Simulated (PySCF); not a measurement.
# One shape, several levels: singlet MgH+

Wanted: a comparison of 6 runs (B2PLYP/cc-pVTZ, CAM-B3LYP/cc-pVTZ, M06-L/cc-pVTZ, PBE/cc-pVTZ, wB97X/cc-pVTZ, CCSDT(Q)/cc-pVTZ) of singlet MgH+. Input form: a Python script.

Program for the calculation: PySCF 2.14.0.

2 further runs of the same task are left out: 2 set aside as unsound or not needed.

### 1 The structure to begin with

The species is MgH+ (2 atoms), meant as a singlet with charge +1. As SMILES of the parent species, `[MgH]`. The shape is that of a PBE0-D4/def2-TZVP optimisation. That shape belongs to the parent species and isn't relaxed for this state.

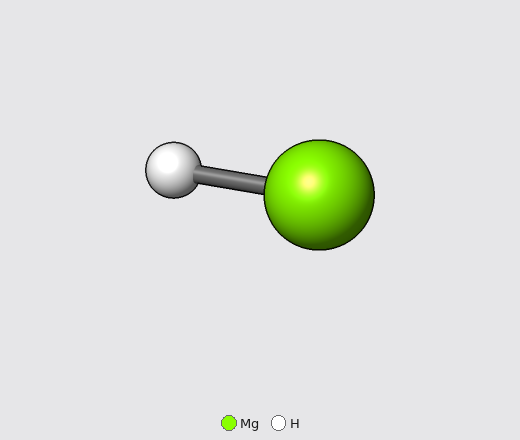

The structure, seen from a chosen angle (magnesium green, hydrogen white).

### 2 The energy at B2PLYP/cc-pVTZ (run 1)

input.py

```python
from pyscf import gto, dft, mp

mol = gto.M(
    atom='Mg -0.742670 0.243830 -0.385720; H 0.742670 -0.243830 0.385720',
    basis='cc-pvtz',
    charge=1,
    verbose=4,
    max_memory=1860,
)

ks = dft.RKS(mol)
ks.xc = '0.53*HF + 0.47*B88, 0.73*LYP'
ks.conv_tol = 1e-10
ks.grids.level = 5
ks.kernel()
if not ks.converged:
    ks = ks.newton().run(ks.mo_coeff, ks.mo_occ)

pt = mp.MP2(ks, frozen=1).run()
e_final = ks.e_tot + 0.27 * pt.e_corr
print('PT2 part  %.8f' % (0.27 * pt.e_corr))
print('E(%s) = %.9f' % ('B2PLYP', e_final))
```

The run is started by

```
OMP_NUM_THREADS=1 python input.py
```

The program printed:

```text
PySCF version 2.14.0

[... 68 lines left out ...]
converged SCF energy = -200.243920721357
[... 1 line left out ...]
******** <class 'pyscf.mp.mp2.RMP2'> ********
nocc = 5, nmo = 47
frozen orbitals 1
E(RMP2) = -200.304535860087  E_corr = -0.060615138729433
E(SCS-RMP2) = -200.311245699548  E_corr = -0.0673249781905756
E_corr(same-spin) = -0.00624598648239695
E_corr(oppo-spin) = -0.054369152247036
PT2 part  -0.01636609
E(B2PLYP) = -200.260286809
```

Wall time 1.8 s (1 thread of Arm Neoverse V2, shared host); peak memory 0.24 GiB.

### 3 A single-point energy at CAM-B3LYP/cc-pVTZ (run 2)

run.py

```python
from pyscf import gto, dft

mol = gto.Mole()
mol.atom = 'Mg -0.742670 0.243830 -0.385720; H 0.742670 -0.243830 0.385720'
mol.max_memory = 1860
mol.spin = 0
mol.charge = 1
mol.basis = 'cc-pvtz'
mol.verbose = 4
mol.build()

mf = dft.RKS(mol, xc='cam-b3lyp')
mf.grids.level = 5
mf.conv_tol = 1e-10
mf.kernel()
if not mf.converged:
    mf = mf.newton().run(mf.mo_coeff, mf.mo_occ)

energy = mf.e_tot
print(f'total energy: {energy:.8f} hartree')
```

The run is started by

```
OMP_NUM_THREADS=1 python run.py
```

The program printed:

```text
PySCF version 2.14.0

[... 66 lines left out ...]
converged SCF energy = -200.363890376669
total energy: -200.36389038 hartree
```

It took 2.2 s on 1 thread of Arm Neoverse V2, shared host; peak memory 0.24 GiB.

### 4 The energy at M06-L/cc-pVTZ (run 3)

calc.py

```python
from pyscf import gto, dft

mol = gto.M(
    atom='''
Mg    -0.742670     0.243830    -0.385720
H      0.742670    -0.243830     0.385720
''',
    charge=1,
    verbose=3,
    basis='cc-pvtz',
    max_memory=1860,
)

calc0 = dft.RKS(mol, xc='m06-l')
calc0.grids.level = 5
calc0.conv_tol = 1e-10
calc0.kernel()
if not calc0.converged:
    calc0 = calc0.newton().run(calc0.mo_coeff, calc0.mo_occ)

etot = calc0.e_tot
print(f'total energy: {etot:.8f} hartree')
```

The run is started by

```
OMP_NUM_THREADS=1 python calc.py
```

The program printed:

```text
converged SCF energy = -200.363498503051
total energy: -200.36349850 hartree
```

Run time: 3 s. Hardware: 1 thread of Arm Neoverse V2, shared host; peak memory 0.27 GiB.

Runs 4 to 5 aren't shown in full; the table further down has their settings and results.

### 5 The energy at CCSDT(Q)/cc-pVTZ (run 6)

input.xyz

```xyz
2
HMg
Mg    -0.742670     0.243830    -0.385720
H      0.742670    -0.243830     0.385720
```

run.py

```python
from pyscf import gto, cc

system = gto.M(
    atom='input.xyz',
    spin=0,
    charge=1,
    verbose=4,
    max_memory=1860,
    basis='cc-pvtz',
)

hf = system.RHF()
hf.conv_tol = 1e-10
hf.kernel()
if not hf.converged:
    hf = hf.newton().run(hf.mo_coeff, hf.mo_occ)

mycc = cc.CCSDT(hf, frozen=1)
mycc.kernel()
e_bracket, e_q = mycc.ccsdt_q()
energy = mycc.e_tot + e_q
print('E = %.10f Eh' % energy)
```

The run is started by

```
OMP_NUM_THREADS=1 python run.py
```

The program printed:

```text
PySCF version 2.14.0

[... 69 lines left out ...]
WARN: A large `blksize` is being used, which may cause large memory consumption
[... 7 lines left out ...]
WARN: A large `blksize_oooo` is being used, which may cause large memory consumption
[... 17 lines left out ...]
RCCSDT converged
[... 5 lines left out ...]
E = -199.9632072078 Eh
```

Wall time 2 min (1 thread of Arm Neoverse V2, shared host); peak memory 0.89 GiB.

### 6 All runs side by side

| run | level | frozen core orbitals | integration grid | energy (Eh) | HOMO energy (eV) | LUMO energy (eV) | HOMO–LUMO gap (eV) | wall time |
| --- | --- | --- | --- | --- | --- | --- | --- | --- |
| 1 | B2PLYP/cc-pVTZ | 1 | 5 | -200.260287 | -15.14 | -8.25 | 6.88 | 1.8 s |
| 2 | CAM-B3LYP/cc-pVTZ | – | 5 | -200.363890 | -15.62 | -8.29 | 7.33 | 2.2 s |
| 3 | M06-L/cc-pVTZ | – | 5 | -200.363499 | -12.63 | -7.80 | 4.83 | 3 s |
| 4 | PBE/cc-pVTZ | – | 5 | -200.241412 | -13.23 | -9.81 | 3.41 | 1.7 s |
| 5 | wB97X/cc-pVTZ | – | 5 | -200.360893 | -16.30 | -6.75 | 9.55 | 2.3 s |
| 6 | CCSDT(Q)/cc-pVTZ | 1 | – | -199.963207 | -16.57 | -6.63 | 9.94 | 2 min |

### 7 Results

```
                                         quantity          value
                              run 6: total energy  -199.96321 Eh
       run 6: HOMO energy (Hartree–Fock orbitals)      -16.57 eV
       run 6: LUMO energy (Hartree–Fock orbitals)       -6.63 eV
     run 6: HOMO–LUMO gap (Hartree–Fock orbitals)        9.94 eV
run 6: correlation energy (1 core orbital frozen)      -58.9 mEh
                             run 6: T1 diagnostic          0.014
```

In words: Over runs 1, 2, 3, 4, 5 the HOMO–LUMO gap runs from 3.41 eV (PBE/cc-pVTZ) to 9.55 eV (wB97X/cc-pVTZ). Totals of different functionals can't be ranked against each other. All runs together took 2.2 min, the longest 2 min.
